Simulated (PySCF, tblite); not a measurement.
# C3H10B2O2: geometry, infrared bands and NMR shifts

Aim: predict the infrared bands and NMR shifts of C3H10B2O2 (`CBOBOCC`).

The runs use tblite 0.8.0 and PySCF 2.14.0, with density-fitted response routines of our own; the level of theory stands in each step. All values are computed, except where a source is named. Atoms count from 0, in the outputs and in this text.

**1. The starting structure**

17 atoms, charge 0, multiplicity 1; geometry from: force field or distance geometry start.

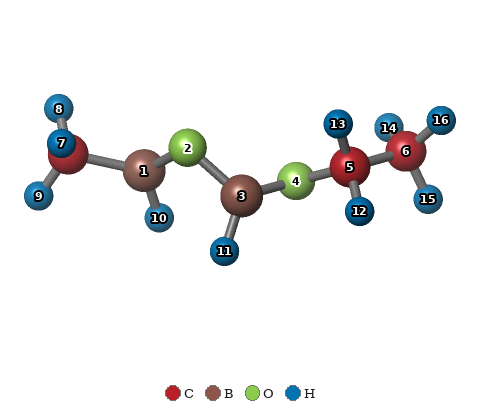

As it starts; carbon red, boron brown, oxygen green, hydrogen blue, atoms numbered.

**2. Optimising the geometry with GFN2-xTB**

The job: settings as JSON, then the geometry in Å.

```
{"job": {"kind": "relax", "xc": "GFN2-xTB", "basis": "xTB"}, "charge": 0, "multiplicity": 1}
C      3.649600     0.557200     0.225800
B      2.108700     0.124300     0.358100
O      1.181200     0.909000    -0.422100
B      0.087000    -0.014500    -0.803900
O     -0.998600    -0.089400     0.212100
C     -2.129700     0.448500    -0.439900
C     -3.248100     0.394900     0.563400
H      3.745800     1.153500    -0.723300
H      3.847300     1.233700     1.070800
H      4.273600    -0.348800     0.223900
H      1.832900    -1.012000     0.623600
H      0.451600    -1.057500    -1.238500
H     -2.335000    -0.188000    -1.326600
H     -1.921700     1.508400    -0.745200
H     -2.876700     0.519600     1.610300
H     -3.679200    -0.643400     0.517600
H     -3.995700     1.165900     0.283800
```

The run is started by

```sh
OMP_NUM_THREADS=1 python probes_run.py task.json out
```

One launch serves the whole session: the jobs run in the order shown.

**Question.** This job is followed by: GFN2-xTB harmonic vibrations, gas phase; GIAO PBE0/pcSseg-1 NMR shielding, non-relativistic, gas phase. What will the session give for the following? strongest single infrared mode (GFN2-xTB); zero-point energy (GFN2-xTB); 13C shifts against TMS (PBE0/pcSseg-1); 1H shifts against TMS (PBE0/pcSseg-1, means over atoms taken as alike); 11B shifts against BF3·OEt2 (PBE0/pcSseg-1); 17O shifts against H2O (PBE0/pcSseg-1).

As calculated:

```
                                                              quantity                             value
                             strongest single infrared mode (GFN2-xTB)             1563 cm⁻¹, 834 km/mol
                                          zero-point energy (GFN2-xTB)                     84.8 kcal/mol
                                13C shifts against TMS (PBE0/pcSseg-1)              66.1, 21.9, 11.4 ppm
1H shifts against TMS (PBE0/pcSseg-1, means over atoms taken as alike)  5.56, 4.55, 4.27, 1.28, 0.50 ppm
                           11B shifts against BF3·OEt2 (PBE0/pcSseg-1)                    43.8, 20.9 ppm
                                17O shifts against H2O (PBE0/pcSseg-1)                  266.1, 162.8 ppm
```

In words: The optimisation took 133 steps and gained 2.807 eV; among the close pairs (by a distance rule), O2–B3 changed most, from 1.482 to 1.315 Å. All 45 modes are real, so the xTB geometry is a minimum. The strongest single mode, at 1563 cm⁻¹, moves mainly O2. GFN2-xTB is a fitted tight-binding method: band positions and strengths are rough. Its intensities can rank the bands wrongly. C5 (sp3 CH2 bonded to O) lies farthest downfield among carbon, at 66.1 ppm; pulled downfield by the heteroatom. At PBE0/pcSseg-1: Shielding is most anisotropic at O4 (span 292 ppm, paramagnetic term -227 ppm).

Wall time with 17 atoms in the input: PBE0/pcSseg-1 NMR shielding in PySCF, 22 s, on one thread of Arm Neoverse V1. Time covers all that its run computed. The hosts were shared, so times are rough.
